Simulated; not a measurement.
SiH₄SO₂: several calculations on one system

Part 1: Relaxation

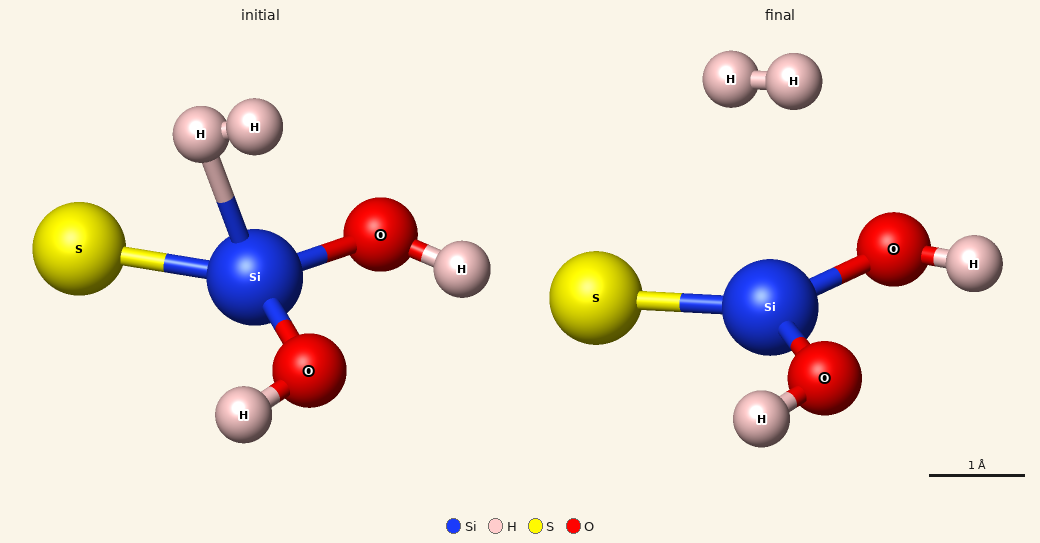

The structure of SiH4SO2 (started from a transition state, displaced along its imaginary mode) before (left) and after (right) a relaxation, at one scale.

A ball-and-stick model, seen at a tilt.

The calculation used RKS PBE0-D4/def2-TZVP. Settings: force threshold 0.005 eV/Å; at most 200 steps.

Question: Summarise the run.

Answer: The largest moves after the best rigid fit, 0.69 Å, are those of H atoms. Largest moves by element: H 0.69 Å, S 0.63 Å, Si 0.40 Å, O 0.22 Å. Some distances before and after: H–Si 1.931 → 2.981 Å, H–Si 1.813 → 2.824 Å, H–H 0.625 → 0.749 Å, O–Si 1.629 → 1.614 Å. Bond angles that change, for instance: Si–O–H 119.3° → 116.6°. After 12 accepted moves (13 points after the start) the energy has fallen by 22.4 kcal/mol. The largest force component goes from 7.5 to 0.0016 eV/Å. The line search rejected the trial step at point 7 of the run, counted from 0.

Part 2: Relaxation

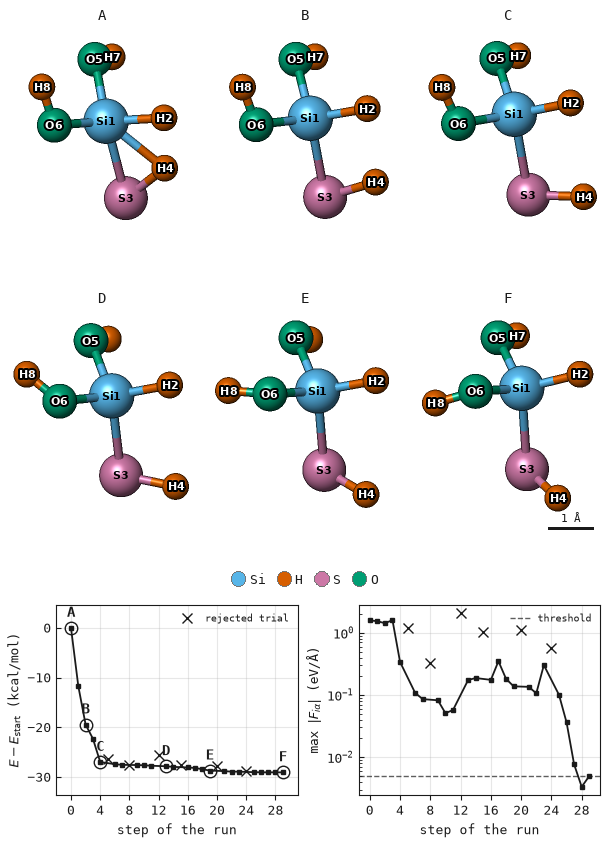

Frames of a relaxation of SiH4SO2 (started from a transition state, displaced along its imaginary mode), marked on the history of the run. Style: ball-and-stick. Shown from a free direction.

Theory: RKS PBE0-D4/def2-TZVP. (force threshold 0.005 eV/Å; at most 200 steps)

Question: Describe the path.

Answer: The largest move after the best rigid fit is that of H4, 1.10 Å. Largest moves by element: H 1.10 Å, O 0.55 Å, Si 0.43 Å, S 0.29 Å. Near-neighbour distances that change, for instance: Si1–H4 1.692 → 2.600 Å, Si1–S3 2.062 → 2.138 Å, S3–H4 1.413 → 1.344 Å, Si1–H2 1.455 → 1.476 Å. Bond angles that change, for instance: Si1–S3–H4 54.5° → 93.8°, H2–Si1–S3 94.3° → 110.4°, S3–Si1–O5 118.9° → 105.6°. Among other motions, groups turn about Si1–O6 by about 100°, Si1–S3 by about 45°. After 23 accepted moves (29 points after the start) the energy has fallen by 29.1 kcal/mol. The largest force component goes from 1.6 to 0.005 eV/Å. The line search rejected the trial steps at points 5, 8, 12, 15, 20, 24 of the run, counted from 0. The run took 65 s on 4 threads of Arm Neoverse V1, with other jobs on the host. From step 0 to 2: H4 moves most (0.39 Å), energy −19.4 kcal/mol. From step 2 to 4: H4 moves most (0.37 Å), energy −7.54 kcal/mol. From step 4 to 13: H8 moves most (0.37 Å), energy −0.85 kcal/mol. From step 13 to 19: H8 moves most (0.41 Å), energy −0.87 kcal/mol. From step 19 to 29: H8 moves most (0.32 Å), energy −0.36 kcal/mol.

| step | E − E(0), kcal/mol | largest force component, eV/Å | note |
| --- | --- | --- | --- |
| 0 | 0.00 | 1.5851 |  |
| 1 | -11.71 | 1.5396 |  |
| 2 | -19.44 | 1.4284 |  |
| 3 | -22.29 | 1.6009 |  |
| 4 | -26.98 | 0.3399 |  |
| 5 | -26.45 | 1.1894 | rejected |
| 6 | -27.42 | 0.1078 |  |
| 7 | -27.55 | 0.0858 |  |
| 8 | -27.54 | 0.3299 | rejected |
| 9 | -27.60 | 0.0822 |  |
| 10 | -27.64 | 0.0509 |  |
| 11 | -27.73 | 0.0574 |  |
| 12 | -25.51 | 2.0530 | rejected |
| 13 | -27.83 | 0.1745 |  |
| 14 | -27.96 | 0.1873 |  |
| 15 | -27.66 | 1.0451 | rejected |
| 16 | -28.08 | 0.1752 |  |
| 17 | -28.18 | 0.3493 |  |
| 18 | -28.44 | 0.1826 |  |
| 19 | -28.70 | 0.1378 |  |
| 20 | -27.75 | 1.1085 | rejected |
| 21 | -28.82 | 0.1353 |  |
| 22 | -28.92 | 0.1065 |  |
| 23 | -28.92 | 0.3026 |  |
| 24 | -28.89 | 0.5676 | rejected |
| 25 | -29.02 | 0.1006 |  |
| 26 | -29.05 | 0.0362 |  |
| 27 | -29.06 | 0.0076 |  |
| 28 | -29.06 | 0.0033 |  |
| 29 | -29.06 | 0.0050 |  |

Part 3: Reaction

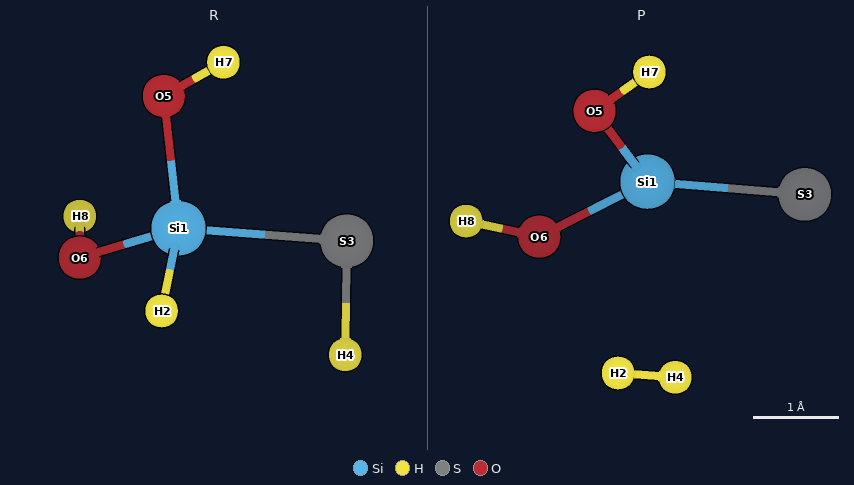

Reactant (R) and product (P) of one elementary step of SiH₄SO₂. Style: ball-and-stick. Shown at a tilt.

Stationary points at PBE0-D4/def2-TZVP, single-point energies with CCSD(T)/CBS (def2-TZVPP where no basis is named). The energies are electronic, without zero-point or thermal terms, and both ends are the minima reached downhill from the saddle, with any fragments still in contact. CCSD(T)/CBS stands for a frozen-core estimate: MP2 correlation extrapolated from def2-TZVPP and def2-QZVPP, CCSD(T) minus MP2 from the smaller set.

> Predict the saddle point between them and the barrier.

Counted by bonded pieces, R holds SiH₄SO₂ and P holds H₂ + SiH₂SO₂. From R over the saddle to P, a bond forms: H2–H4 (2.93 → 1.00 → 0.75 Å). Bonds break: Si1–H2 (1.48 → 1.69 → 2.98 Å), S3–H4 (1.34 → 1.81 → 3.38 Å). The saddle has one imaginary mode, 1131i cm⁻¹. With CCSD(T)/CBS the barrier is 46.7 kcal/mol from R and 22.0 kcal/mol from P, and P lies 24.7 kcal/mol above R.

The saddle point in the same view, with dashed sticks for the bonds that form or break:

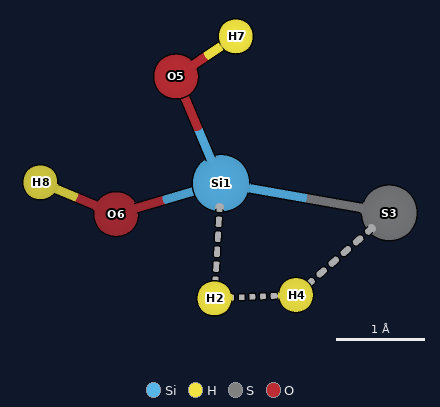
